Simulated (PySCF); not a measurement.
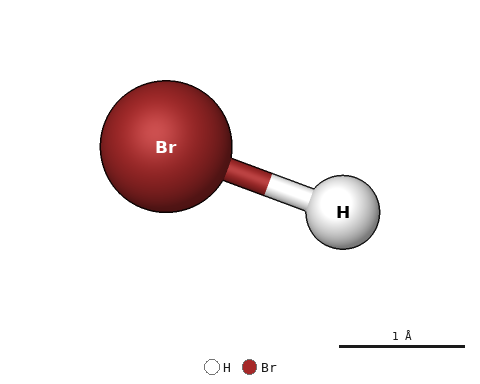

A diatomic species, drawn at its LDA/3-21G (UKS) bond length. The species has charge +1 and is a spin doublet. Singly occupied orbitals: π↑. Program: PySCF 2.14.0; non-relativistic.

Give the equilibrium distance, the harmonic wavenumber and the dissociation energy to ground-configuration atoms with BLYP/3-21G (UKS); CCSD/3-21G (UHF); LC-wPBE/3-21G (UKS); LDA/3-21G (UKS); MP2/3-21G (UHF); PBE0/3-21G (UKS); r2SCAN/3-21G (UKS).

The species is HBr⁺.

```csv
level,r_e (Å),ω_e (cm⁻¹),D_e (eV)
BLYP/3-21G (UKS),1.506,2020,3.67
CCSD/3-21G (UHF),1.495,2007,2.82
LC-wPBE/3-21G (UKS),1.466,2246,3.36
LDA/3-21G (UKS),1.508,2019,4.23
MP2/3-21G (UHF),1.479,2129,2.64
PBE0/3-21G (UKS),1.485,2127,3.48
r2SCAN/3-21G (UKS),1.489,2097,3.61
```
